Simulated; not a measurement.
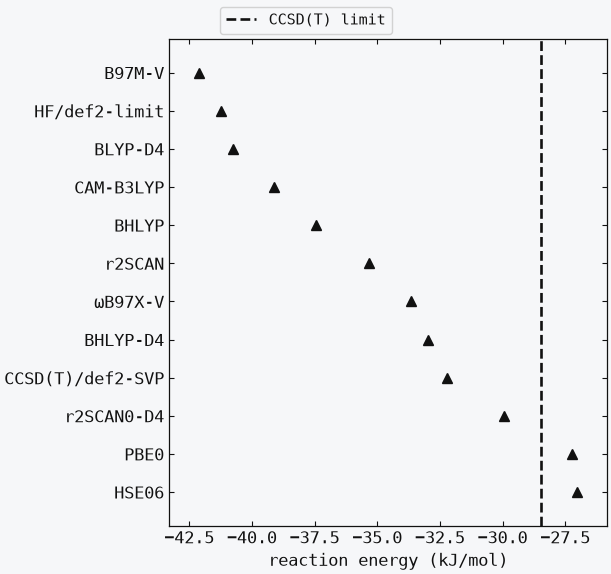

Electronic reaction energy of CH₈Sn₂ ([SnH3][CH2][SnH3]) + C₂H₆O (CCO) → C₂H₈OSn (CC[O][SnH3]) + CH₆Sn ([CH3][SnH3]) (SMILES in brackets) at several levels (functionals in def2-TZVPP unless a basis is named), isolated molecules at PBE0-D4 triple-zeta geometries, minima by their frequencies, no zero-point or thermal terms. The line is frozen-core CCSD(T) at the basis limit (MP2 extrapolated from triple and quadruple zeta, plus CCSD(T) less MP2 in a smaller set). No dispersion term is added to CAM-B3LYP, BHLYP, r2SCAN, PBE0 and HSE06. The distance of CCSD(T)/def2-SVP to the limit includes basis error. Core potentials past Kr.

Which level comes closest to the line (CCSD(T) limit), and which misses most?

Answer. Closest PBE0 (−27.2 kJ/mol), against −28.5 kJ/mol; farthest B97M-V (−42.1 kJ/mol).

What range do the values span, the line included?

Answer. From −42.1 kJ/mol (B97M-V) to −27.0 kJ/mol (HSE06).

Caveats: outer-core shells are correlated without core-valence functions, which makes the correlated values less sure; spin-orbit coupling is left out, and with Sn it can shift these values; one conformer of each flexible molecule.
